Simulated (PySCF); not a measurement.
# Nb⁺: atomic calculation

System: Nb⁺, configuration 1s2 2s2 2p6 3s2 3p6 3d10 4s2 4p6 4d3 5s1, multiplicity 5.
Method: unrestricted r2SCAN, ANO-RCC-VTZP, spin-free X2C-1e, Gaussian nucleus (PySCF).

## Input file
```python
from pyscf import gto, scf, dft, mp, cc
import basis_set_exchange as bse
mol = gto.M(atom="Nb 0 0 0", charge=1, spin=4, symmetry="D2h",
            basis=gto.basis.parse(bse.get_basis("ANO-RCC-VTZP", elements=["Nb"], fmt="nwchem")),
            nucmod="G")
mf = dft.UKS(mol, xc="R2SCAN").sfx2c1e()
mf.irrep_nelec = {'Ag': (7, 6), 'B1g': (2, 1), 'B2g': (2, 1), 'B3g': (2, 1), 'B1u': (3, 3), 'B2u': (3, 3), 'B3u': (3, 3)}
mf.kernel()
```

The script is an equivalent of what the driver set up; the driver started from orbitals of its own, so the log can be shorter than this script's would be, and it computed the properties (radii, ⟨L²⟩, response) afterwards. It held the occupations shell by shell, which the script's counts by irreducible representation don't always enforce.

## Log (extracts)
```
damping factor = 0
level_shift factor = 0
DIIS = <class 'pyscf.scf.diis.CDIIS'>
diis_start_cycle = 1
diis_space = 10
diis_damp = 0
SCF conv_tol = 1e-09
SCF conv_tol_grad = None
number electrons alpha = 22  beta = 18
XC functionals = R2SCAN
    J. W. Furness, A. D. Kaplan, J. Ning, J. P. Perdew, and J. Sun.,  J. Phys. Chem. Lett. 11, 8208-8215 (2020)
    J. W. Furness, A. D. Kaplan, J. Ning, J. P. Perdew, and J. Sun.,  J. Phys. Chem. Lett. 11, 9248-9248 (2020)
    J. W. Furness, A. D. Kaplan, J. Ning, J. P. Perdew, and J. Sun.,  J. Phys. Chem. Lett. 11, 8208-8215 (2020)
    J. W. Furness, A. D. Kaplan, J. Ning, J. P. Perdew, and J. Sun.,  J. Phys. Chem. Lett. 11, 9248-9248 (2020)
cycle= 1 E= -3818.9769127331  delta_E= -0.00872  |g|= 0.0337  |ddm|= 0.0974
cycle= 2 E= -3818.97704523467  delta_E= -0.000133  |g|= 0.00691  |ddm|= 0.0124
cycle= 3 E= -3818.97705058946  delta_E= -5.35e-06  |g|= 0.000258  |ddm|= 0.00241
cycle= 4 E= -3818.97705062263  delta_E= -3.32e-08  |g|= 7.47e-05  |ddm|= 0.000341
cycle= 5 E= -3818.97705062432  delta_E= -1.69e-09  |g|= 6.32e-06  |ddm|= 4.78e-05
cycle= 6 E= -3818.97705062434  delta_E= -2e-11  |g|= 1.6e-06  |ddm|= 3.56e-05
converged SCF energy = -3818.97705062434  <S^2> = 6.002614  2S+1 = 5.0010455
```

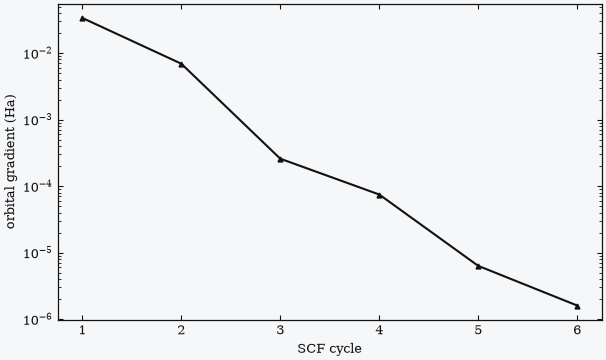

Fig. 1: Convergence: orbital gradient against the SCF cycle. The residual falls at every step. It goes from 0.034 to 1.6×10⁻⁶ in 6 steps.

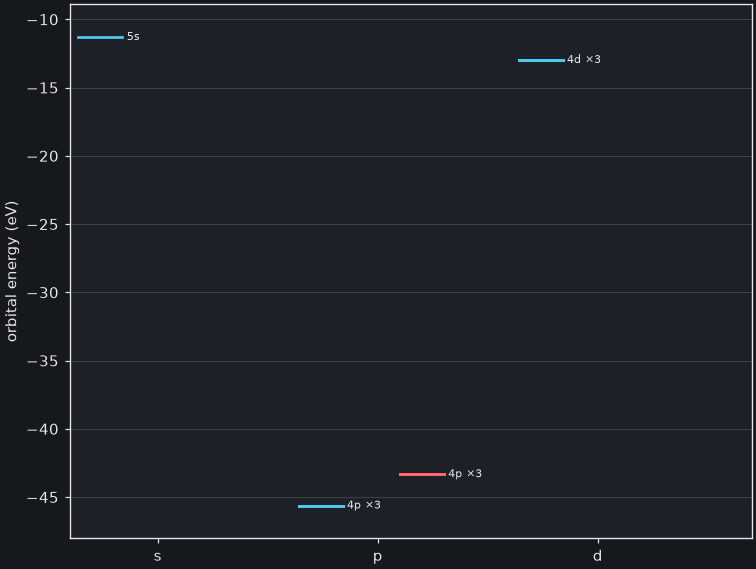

Fig. 2: Orbital energies of the mean field, from the top down to −45.6 eV, by angular momentum, α spin at the left of each column and β at the right; ×n counts the orbitals under one label. Empty levels that the record names by l alone aren't drawn. The highest filled orbital is 5s α at −11.3 eV, the lowest empty one d α at −11.3 eV.

## Key numbers

- outcome: converged
- total energy: −3818.9771 hartree
- ⟨S²⟩: 6.003
- ⟨L²⟩: 12.02
- SCF iterations: 6
- hardware: 1 CPU thread, shared host
- CPU time: 3.7 s (integrals apart)

## Notes

The driver held the occupations shell by shell, and empty d levels lie below the filled 5s. The script shown fixes the counts by irreducible representation only, so by itself it can fall to another configuration. This is not the ground configuration of the species.
